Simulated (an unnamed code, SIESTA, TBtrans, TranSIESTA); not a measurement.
# C3 chain between two Ga chains (relaxed at zero bias, lead layers held): electron transport, part 3 of 5

A study of how the conductance of C3 chain between two Ga chains (relaxed at zero bias, lead layers held) changes with the level of theory. The current runs along the third cell vector; the first and last atoms are layers of the leads.

SIESTA 5.4.2, the unnamed code, TranSIESTA 5.4.2 and TBtrans 5.4.2; PBE, numerical atomic orbitals (DZP), PseudoDojo norm-conserving files converted to PSML; other levels are named step by step (the session's first sound run).

So far, transmission at the Fermi level: step 3 (the same cell by plane waves) 1.11.

### Step 5. The junction at zero bias, case PBE, DZP

This step: PBE, numerical atomic orbitals (DZP), PseudoDojo norm-conserving files converted to PSML; open system by non-equilibrium Green functions (TranSIESTA 5.4.2).

System of this step: C3 chain between two Ga chains as built, then relaxed. The cell holds 13 atoms: 10 Ga and 3 C. Its edges and angles: a = 9.000 Å, b = 9.000 Å, c = 29.217 Å, α = 90.0°, β = 90.0°, γ = 90.0°. Regions: left electrode layer, 3 atoms (3 Ga); scattering region, 7 atoms (4 Ga and 3 C); right electrode layer, 3 atoms (3 Ga). Vacuum lies along a and b. The structure's axis is c.

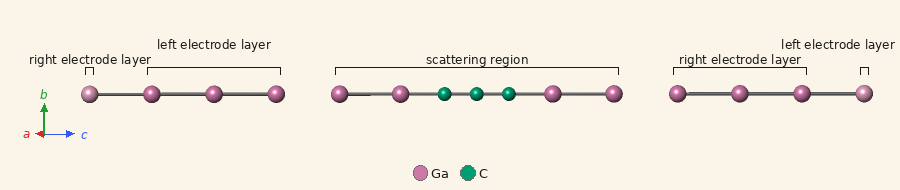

The cell of this step (gallium pink, carbon teal). Some periodic images of atoms are drawn too.

The scattering region is made self-consistent with the leads attached; the density comes from a contour in the complex plane, and the charge is free to flow in or out.

Contents of DEV.fdf:

```
SystemLabel DEV
NumberOfAtoms 13
NumberOfSpecies 2
%block ChemicalSpeciesLabel
  1 31 Ga
  2 6 C
%endblock ChemicalSpeciesLabel
LatticeConstant 1.0 Ang
%block LatticeVectors
  9.000000 0.000000 0.000000
  0.000000 9.000000 0.000000
  0.000000 0.000000 29.216800
%endblock LatticeVectors
AtomicCoordinatesFormat Ang
%block AtomicCoordinatesAndAtomicSpecies
  4.500000 4.500000 1.275000 1
  4.500000 4.500000 3.825000 1
  4.500000 4.500000 6.375000 1
  4.500000 4.500000 8.976408 1
  4.500000 4.500000 11.475944 1
  4.500000 4.500000 13.279853 2
  4.500000 4.500000 14.598038 2
  4.500000 4.500000 15.916072 2
  4.500000 4.500000 17.721186 1
  4.500000 4.500000 20.229138 1
  4.500000 4.500000 22.841800 1
  4.500000 4.500000 25.391800 1
  4.500000 4.500000 27.941800 1
%endblock AtomicCoordinatesAndAtomicSpecies
XC.Functional GGA
XC.Authors PBE
PAO.BasisSize DZP
PAO.EnergyShift 0.01 Ry
PAO.SplitNorm 0.15
Mesh.Cutoff 250 Ry
ElectronicTemperature 300 K
Spin non-polarized
MaxSCFIterations 200
SCF.MustConverge true
SCF.DM.Tolerance 0.002
SCF.H.Tolerance 0.03 eV
TS.SCF.DM.Tolerance 0.0001
TS.SCF.H.Tolerance 2.205e-04 Ry
SCF.Mixer.Method Pulay
SCF.Mixer.Weight 0.1
SCF.Mixer.History 10
WriteMullikenPop 1
%block kgrid.MonkhorstPack
  1 0 0 0.0
  0 1 0 0.0
  0 0 6 0.0
%endblock kgrid.MonkhorstPack
%block TS.Elecs
  Left
  Right
%endblock TS.Elecs
%block TS.Elec.Left
  HS ELEC.TSHS
  DM-init bulk
  chemical-potential Left
  semi-inf-direction -A3
  electrode-position 1
  bulk true
  Eta 0.0001 eV
  Out-of-core true
  tbt.Out-of-core false
%endblock TS.Elec.Left
%block TS.Elec.Right
  HS ELEC.TSHS
  DM-init bulk
  chemical-potential Right
  semi-inf-direction +A3
  electrode-position end -1
  bulk true
  Eta 0.0001 eV
  Out-of-core true
  tbt.Out-of-core false
%endblock TS.Elec.Right
%block TS.ChemPots
  Left
  Right
%endblock TS.ChemPots
%block TS.ChemPot.Left
  mu V/2
  contour.eq
    begin
      C-Left
      T-Left
    end
%endblock TS.ChemPot.Left
%block TS.Contour.C-Left
  part circle
  from -40.0 eV + V/2 to -10 kT + V/2
  points 25
  method g-legendre
%endblock TS.Contour.C-Left
%block TS.Contour.T-Left
  part tail
  from prev to inf
  points 10
  method g-fermi
%endblock TS.Contour.T-Left
%block TS.ChemPot.Right
  mu -V/2
  contour.eq
    begin
      C-Right
      T-Right
    end
%endblock TS.ChemPot.Right
%block TS.Contour.C-Right
  part circle
  from -40.0 eV - V/2 to -10 kT - V/2
  points 25
  method g-legendre
%endblock TS.Contour.C-Right
%block TS.Contour.T-Right
  part tail
  from prev to inf
  points 10
  method g-fermi
%endblock TS.Contour.T-Right
TS.Elecs.Neglect.Principal true
TS.Contours.Eq.Pole 2.5 eV
%block TS.Contours.nEq
  neq
%endblock TS.Contours.nEq
%block TS.Contour.nEq.neq
  part line
  from -|V|/2 - 5 kT to |V|/2 + 5 kT
  delta 0.02 eV
  method mid-rule
%endblock TS.Contour.nEq.neq
SaveElectrostaticPotential true
DM.UseSaveDM true
SolutionMethod transiesta
TS.Voltage 0 eV
TS.SCF.dQ.Converge false
TS.Contours.nEq.Eta 0.005 eV
```

On the command line:

```sh
$ OMP_NUM_THREADS=1 mpirun -n 2 siesta DEV.fdf > dzp.scf0.out
```

Output:

```text
[set-up: chosen lines alone; mixer, timer, moment and ruler lines and repeats of a warning are left out throughout]
                           *  WELCOME TO SIESTA  *
reinit: Reading from file DEV.fdf
reinit: System Label: DEV
Semicore shell(s) with 10 electrons included in the valence for Ga
# WARNING: This information might be incomplete!
siesta: System type = chain
initatomlists: Number of atoms, orbitals, and projectors:     13   219   204
redata: Spin configuration                          = none
redata: Mesh Cutoff                                 =   250.0000 Ry
redata: Max. number of SCF Iter                     =      200
Total number of electrons:   142.000000
siesta: k-grid: Number of k-points = 4
ts: Voltage                                         =    0.0000 Volts
ts: Electronic temperature                          =  300.000000 K
ts: Solution method                                 =    BTD
ts:           >> Electrodes <<
ts: >> Left
ts:   Semi-infinite direction for electrode         = negative wrt. E3
ts:   Chemical shift                                =    0.000000 eV
ts:   Electronic temperature                        =  300.000000 K
ts:   Bulk H, S in electrode region                 =    T
ts: >> Right
ts:   Semi-infinite direction for electrode         = positive wrt. E3
ts:   Chemical shift                                =    0.000000 eV
ts:   Electronic temperature                        =  300.000000 K
ts:   Bulk H, S in electrode region                 =    T
ts:            >> Residual contour <<
ts:    Number of poles                              =   16
ts:          >> Equilibrium contour <<
 Left principal cell is extending out with 64 elements:
    Atom 3 connects with atom 1
    Orbital 52 connects with orbital 16
    Hamiltonian value: |H(52,124)|@R=2 =  0.653E-10 eV
    Overlap          :  S(52,124)|@R=2 =   0.00
 Right principal cell is extending out with 64 elements:
    Atom 1 connects with atom 3
    Orbital 16 connects with orbital 52
    Hamiltonian value: |H(16,214)|@R=-2 =  0.653E-10 eV
    Overlap          :  S(16,214)|@R=-2 =   0.00
Attempting to read DM, EDM from TSDE file... Failed...
Attempting to read DM from file... Failed...
transiesta: Initialization run using siesta
InitMesh: MESH = 90 x 90 x 288 = 2332800
InitMesh: Mesh cutoff (required, used) =   250.000   268.548 Ry
[...]
iscf     Eharris(eV)        E_KS(eV)     FreeEng(eV)     dDmax    Ef(eV) dHmax(eV)
   scf:    1   -21221.197633   -21250.961082   -21251.017001  1.810764 -3.329690 25.045424
   scf:    2   -21264.099648   -21261.414144   -21261.482809  0.107090 -3.276341 10.938302
   scf:    3   -21242.438363   -21260.718130   -21260.779625  0.193553 -3.607629 14.866388
   scf:    4   -21232.177723   -21260.719767   -21260.762860  0.211017 -3.419103 10.869652
   scf:    5   -21270.322728   -21268.402115   -21268.445537  0.110968 -3.424842  7.088314
   scf:    6   -21267.467636   -21268.973759   -21269.027412  0.052726 -3.472885  3.538978
   scf:    7   -21240.893234   -21260.866730   -21260.898112  0.120519 -3.548771 16.822345
   scf:    8   -21263.849082   -21268.840381   -21268.886119  0.111043 -3.785764  4.935978
   scf:    9   -21268.941963   -21268.999001   -21269.048998  0.023716 -3.772585  4.701324
   scf:   10   -21266.686829   -21268.047278   -21268.095723  0.023480 -3.813716  7.968744
   scf:   11   -21269.377984   -21268.767190   -21268.816324  0.011629 -3.797412  5.965733
   scf:   12   -21269.983828   -21269.565534   -21269.615311  0.022928 -3.769365  2.111744
   scf:   13   -21269.356214   -21269.475382   -21269.524077  0.006097 -3.777138  2.834559
   scf:   14   -21269.785021   -21269.701232   -21269.749883  0.014562 -3.758509  0.520639
   scf:   15   -21269.684894   -21269.707316   -21269.755194  0.005994 -3.752155  0.435220
   scf:   16   -21269.710807   -21269.712585   -21269.760630  0.002836 -3.755661  0.109404
   scf:   17   -21269.712318   -21269.712787   -21269.760805  0.000794 -3.753712  0.074594
   scf:   18   -21269.710888   -21269.712364   -21269.760590  0.001051 -3.753530  0.116025
   scf:   19   -21269.712892   -21269.712917   -21269.760981  0.000862 -3.752769  0.023272
SCF Convergence by DM+H criterion
max |DM_out - DM_in|         :     0.0008615213
max |H_out - H_in|      (eV) :     0.0232718345
SCF cycle converged after 19 iterations
[...]
*  WELCOME TO TRANSIESTA  *
[...]
transiesta: Initializing bulk DM in electrodes.
[...]
transiesta: Charge distribution, target =    142.00000
Total charge                  [Q]  :    141.95898
Device                        [D]  :     63.21972
Left                          [E1] :    38.18176
Left                 / device [C1] :     0.78346
Right                         [E2] :    38.18176
Right                / device [C2] :     0.77403
Other                         [O]  :      0.81824
Excess charge                [dQ]  : -4.10228E-02
ts-q:         D        E1        C1        E2        C2         dQ
ts-q:    63.333    38.182     0.767    38.182     0.747  0.285E-01
[...]
iscf     Eharris(eV)        E_KS(eV)     FreeEng(eV)     dDmax    Ef(eV) dHmax(eV)
ts-scf:    1   -25276.740811   -25276.931083   -25276.931083  0.051709 -3.752769  1.137941
ts-q:    63.070    38.182     0.728    38.182     0.750 -0.271E+00
ts-scf:    2   -25274.245135   -25275.672974   -25275.672974  0.020063 -3.752769  1.138652
ts-q:    63.263    38.182     0.796    38.182     0.775  0.155E-01
ts-scf:    3   -25278.851393   -25277.329505   -25277.329505  0.049310 -3.752769  0.545125
ts-q:    63.229    38.182     0.774    38.182     0.781 -0.341E-01
ts-scf:    4   -25276.753513   -25277.046379   -25277.046379  0.015526 -3.752769  0.231788
ts-q:    63.218    38.182     0.777    38.182     0.773 -0.497E-01
ts-scf:    5   -25276.870262   -25276.958647   -25276.958647  0.005106 -3.752769  0.084564
ts-q:    63.221    38.182     0.781    38.182     0.779 -0.369E-01
ts-scf:    6   -25277.103281   -25277.031696   -25277.031696  0.004291 -3.752769  0.060508
ts-q:    63.215    38.182     0.783    38.182     0.780 -0.406E-01
ts-scf:    7   -25276.886931   -25276.959249   -25276.959249  0.007632 -3.752769  0.024703
ts-q:    63.221    38.182     0.784    38.182     0.780 -0.322E-01
ts-scf:    8   -25277.010349   -25276.985276   -25276.985276  0.001372 -3.752769  0.034242
ts-q:    63.217    38.182     0.784    38.182     0.780 -0.373E-01
ts-scf:    9   -25276.948092   -25276.966453   -25276.966453  0.000599 -3.752769  0.007982
ts-q:    63.216    38.182     0.783    38.182     0.780 -0.394E-01
ts-scf:   10   -25276.959646   -25276.962957   -25276.962957  0.001346 -3.752769  0.019974
ts-q:    63.218    38.182     0.783    38.182     0.780 -0.371E-01
ts-scf:   11   -25276.972714   -25276.967956   -25276.967956  0.000470 -3.752769  0.002566
ts-q:    63.219    38.182     0.783    38.182     0.780 -0.366E-01
ts-scf:   12   -25276.976098   -25276.972050   -25276.972050  0.000180 -3.752769  0.004370
ts-q:    63.218    38.182     0.783    38.182     0.780 -0.374E-01
ts-scf:   13   -25276.964964   -25276.968467   -25276.968467  0.000085 -3.752769  0.000626
SCF Convergence by DM+H criterion
max |DM_out - DM_in|         :     0.0000848219
max |H_out - H_in|      (eV) :     0.0006260755
     Q(TS) - Q(dev)          :    -0.0374271900
SCF cycle converged after 13 iterations
[...]
siesta: E_KS(eV) =           -21269.2157
[...]
Max    0.159264    constrained
[...]
Max    0.127522    constrained
[...]
transiesta: Charge distribution, target =    142.00000
Total charge                  [Q]  :    141.96257
Device                        [D]  :     63.21786
Left                          [E1] :    38.18176
Left                 / device [C1] :     0.78314
Right                         [E2] :    38.18176
Right                / device [C2] :     0.77981
Other                         [O]  :      0.81824
Excess charge                [dQ]  : -3.74272E-02
[...]
siesta: Final energy (eV):
siesta:  Band Struct. =   -2181.638682
siesta:       Kinetic =   17438.410457
siesta:       Hartree =   16071.141605
siesta:         Edftu =       0.000000
siesta:       Eso     =       0.000000
siesta:    Ext. field =       0.000000
siesta:         Exch. =   -5549.766696
siesta:         Corr. =    -304.992720
siesta:     Bulk bias =       0.000000
siesta:   Exch.-corr. =   -5854.759417
siesta:  Ion-electron =  -47927.360395
siesta:       Ion-ion =    -996.647934
siesta:       Ekinion =       0.000000
siesta: D3 dispersion =       0.000000
siesta:         Total =  -21269.215684
ts:         E-dN  =       0.000000
ts:     Band Stru =    -962.863319
ts:       Kinetic =    7164.374584
ts:      Ion-elec =  -41661.077306
ts:         Total =  -25276.968467
siesta:         Fermi =      -3.752769
siesta: Atomic forces (eV/Ang):
siesta:      1   -0.000000    0.000000    0.006720
siesta:      2   -0.000000    0.000000    0.059022
siesta:      3    0.000000    0.000000   -0.116470
siesta:      4    0.000000    0.000000    0.044259
siesta:      5   -0.000000   -0.000000    0.074796
siesta:      6    0.000000   -0.000000    0.119713
siesta:      7   -0.000000    0.000000    0.002052
siesta:      8    0.000000   -0.000000   -0.127522
siesta:      9   -0.000000   -0.000000   -0.069485
siesta:     10    0.000000    0.000000   -0.075337
siesta:     11   -0.000000    0.000000    0.159264
siesta:     12    0.000000    0.000000   -0.069435
siesta:     13    0.000000    0.000000   -0.009710
siesta: ----------------------------------------
siesta:    Tot   -0.000000    0.000000   -0.002134
[...]
WARNING: BASIS_ENTHALPY and BASIS_HARRIS_ENTHALPY files are deprecated. They will be removed in future releases.
[...]
Mulliken Atomic Populations:
Atom #   charge [q] valence [e]  Species
     1    -0.000002   13.000002  Ga
     2    -0.001593   13.001593  Ga
     3     0.019147   12.980853  Ga
     4    -0.023483   13.023483  Ga
     5    -0.006691   13.006691  Ga
     6    -0.073207    4.073207  C
     7     0.208412    3.791588  C
     8    -0.074446    4.074446  C
     9    -0.006987   13.006987  Ga
    10    -0.022934   13.022934  Ga
    11     0.020893   12.979107  Ga
    12    -0.001677   13.001677  Ga
    13    -0.000002   13.000002  Ga
--------------------
 Total     0.037427
[...]
dhscf: Vacuum level (max, mean) =    0.970076    0.172468 eV
[...]
Job completed
Job completed
```

Numbers from this step:

| Item | Value |
| --- | --- |
| orbitals | 219 |
| excess charge of the open region | -0.0374 e |

The open region is not held to a fixed charge; it ends 0.037 electron under neutrality, which can shift levels.

### Step 6. Transmission at zero bias, case PBE, DZP

This step: PBE, numerical atomic orbitals (DZP), PseudoDojo norm-conserving files converted to PSML; open system by non-equilibrium Green functions (TBtrans 5.4.2).

With the Hamiltonian fixed, the transmission follows on an energy grid along the real axis; no further self-consistency is needed.

Contents of TBT.fdf:

```
TS.Voltage 0 eV
%block TBT.k
  1 0 0 0.0
  0 1 0 0.0
  0 0 1 0.0
%endblock TBT.k
%block TBT.Contour.line
  from -2.0125 eV to 2.0125 eV
  delta 0.025 eV
  method mid-rule
%endblock TBT.Contour.line
TBT.T.Bulk true
TBT.DOS.Gf true
TBT.T.Eig 3
TBT.Elecs.Eta 0.0001 eV
TBT.DOS.A true
TBT.Current.Orb true
%include DEV.fdf
```

On the command line:

```sh
$ OMP_NUM_THREADS=1 mpirun -n 2 tbtrans TBT.fdf > dzp.tbt0.out
```

Output:

```text
[set-up: chosen lines alone; mixer, timer, moment and ruler lines and repeats of a warning are left out throughout]
                           *  WELCOME TO TBtrans  *
reinit: Reading from file TBT.fdf
reinit: System Label: DEV
tbt: Number of transport k-points = 1
tbt: Electronic temperature (reference)             =  300.0000 K
tbt: No applied bias
tbt:           >> Electrodes <<
tbt: >> Left
tbt:   Chemical shift                               =    0.000000 eV
tbt:   Electronic temperature                       =  300.000000 K
tbt:   Electrode self-energy imaginary Eta          =  0.1000E-03 eV
tbt: >> Right
tbt:   Chemical shift                               =    0.000000 eV
tbt:   Electronic temperature                       =  300.000000 K
tbt:   Electrode self-energy imaginary Eta          =  0.1000E-03 eV
ts:              >> TBtrans contour <<
 Left principal cell is extending out with 64 elements:
    Atom 3 connects with atom 1
    Orbital 52 connects with orbital 16
    Hamiltonian value: |H(52,124)|@R=2 =  0.653E-10 eV
    Overlap          :  S(52,124)|@R=2 =   0.00
 Right principal cell is extending out with 64 elements:
    Atom 1 connects with atom 3
    Orbital 16 connects with orbital 52
    Hamiltonian value: |H(16,214)|@R=-2 =  0.653E-10 eV
    Overlap          :  S(16,214)|@R=-2 =   0.00
Region (7): [A]-device
  [ 4 -- 10 ]
  [ 1 -- 3 ]
  [ 4 -- 7 ]
  [ 11 -- 13 ]
  [ 7 -- 10 ]
Region (2): [TRI] device region
tbt: Estimated file size of DEV.TBT.nc: 6.223 MB
[...]
Currents (ensure entire Fermi function window):
Left -> Right, V [V] / I [A]:  0.00000     V /  0.00000     A
Left -> Right, V [V] / P [W]:  0.00000     V /  0.00000     W
```

Numbers from this step:

```
transmission at the Fermi level : 1.053
open channels of the lead       : 2.999
conductance                     : 1.040 G₀
thermopower                     : -9.151 μV/K
```

One spin; set to 0 where a lead has no channel. The transmission by energy, zero at the Fermi level:

```csv
energy (eV),transmission
-2.000,0.0109
-1.500,0.00608
-1.000,0.0103
-0.500,0.00958
0.000,1.05
0.225,1.15
0.500,1.10
1.000,1.01
1.500,1.08
2.000,1.33
```

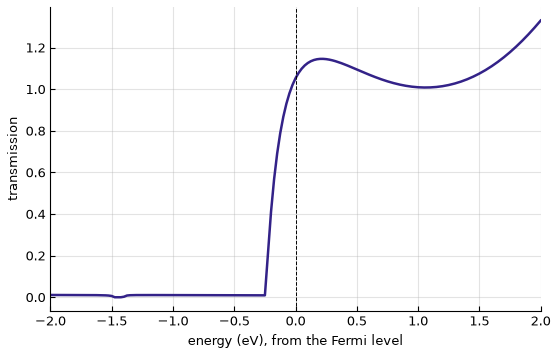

Transmission against energy.

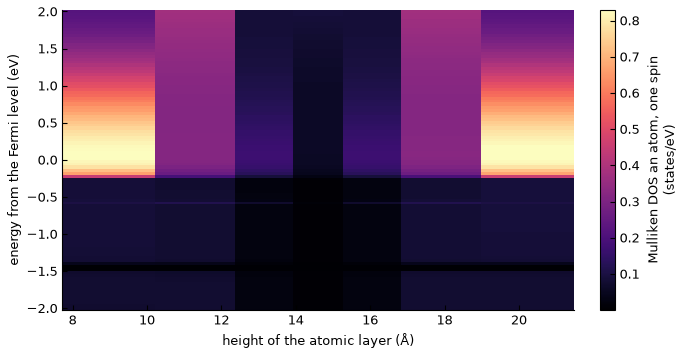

Mulliken DOS an atom, one spin over height of the atomic layer and energy from the Fermi level.

One spin. Table of open channels of the lead by energy, zero at the Fermi level:

```csv
energy (eV),open channels of the lead
-2.0000,1.000
-1.7500,1.000
-1.5000,1.000
-1.2500,1.000
-1.0000,1.000
-0.7500,1.000
-0.5000,1.000
-0.2500,1.000
0.0000,3.00
0.2500,3.00
0.5000,3.00
0.7500,3.00
1.0000,3.00
1.2500,3.00
1.5000,3.00
1.7500,3.00
2.0000,3.00
```

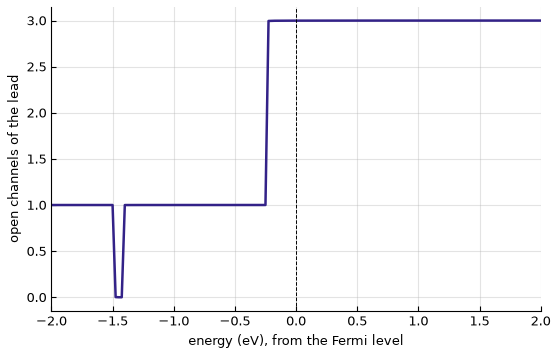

Open channels of the lead against energy.

One spin; device region. Density of states, device against energy, zero at the Fermi level; read off at these points:

```csv
energy (eV),"density of states, device (states/eV)"
-2.00,0.353
-1.80,0.358
-1.60,0.352
-1.40,0.182
-1.20,0.380
-1.00,0.382
-0.80,0.381
-0.60,0.386
-0.40,0.375
-0.20,1.92
0.00,2.68
0.08,2.70
0.20,2.67
0.40,2.53
0.60,2.35
0.80,2.15
1.00,1.95
1.20,1.78
1.40,1.64
1.60,1.53
1.80,1.47
2.00,1.45
```

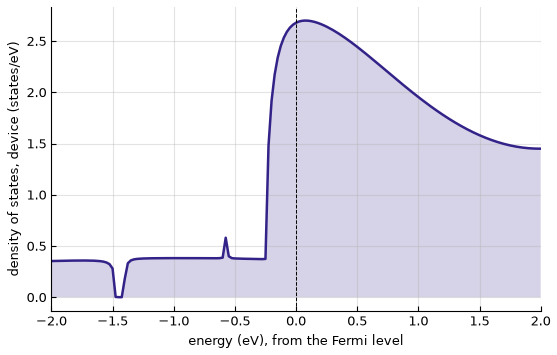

Density of states, device against energy.

Eigenchannel transmission against energy, zero at the Fermi level:

```csv
energy (eV),channel 1,channel 2,channel 3
-2.0000,0.0109,1.2e-12,1.8e-15
-1.7500,0.0106,1.2e-12,4.0e-15
-1.5000,0.00608,1.1e-12,1.7e-14
-1.2500,0.0105,1.1e-12,1.1e-13
-1.0000,0.0103,1.2e-12,1.2e-12
-0.7500,0.00996,4.8e-11,4.8e-11
-0.5000,0.00958,5.6e-9,5.6e-9
-0.2500,0.00919,1.4e-6,1.4e-6
0.0000,0.522,0.522,0.00881
0.2500,0.568,0.568,0.00846
0.5000,0.543,0.543,0.00815
0.7500,0.515,0.515,0.00789
1.0000,0.501,0.501,0.00768
1.2500,0.506,0.506,0.00755
1.5000,0.534,0.534,0.00748
1.7500,0.586,0.586,0.00750
2.0000,0.661,0.661,0.00759
```

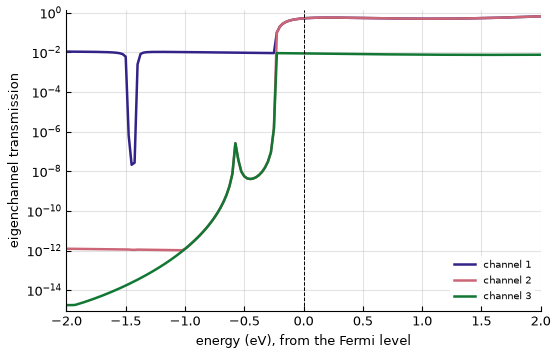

Eigenchannel transmission, plotted against energy.

The conductance is 1.04 G0. The largest eigenchannels at the Fermi level pass 0.52 and 0.52. By hand: With G0 = 2e²/h = 77.48 µS, G = 1.04 × 77.48 µS = 80.6 µS, a resistance of 12.4 kΩ. Mott's formula S = −(π²k²T/3e) d ln T/dE has the factor 7.33 µV/K × eV at 300 K; T(−0.05 eV) = 0.9803 and T(+0.05 eV) = 1.099 give a slope of 1.14 per eV and S ≈ -8.37 µV/K, against -9.15 from the full integral. The shot noise follows from the channels: F = ΣT(1 − T)/ΣT = 0.508 / 1.05 = 0.48.

(Continued in part 4 of 5.)

[Logs are printed without paths, hosts, clocks, repeated set-up lines and the standing remarks that a program may print on its own settings, such as how far it seeks lower states.]

[Hosts, paths, dates, database ids (printed as entryN), source tags and the programs' standing remarks are cut or masked in the printed files.]

[The hand estimate by Mott's formula is printed only where it lies within 25 % of the full integral.]
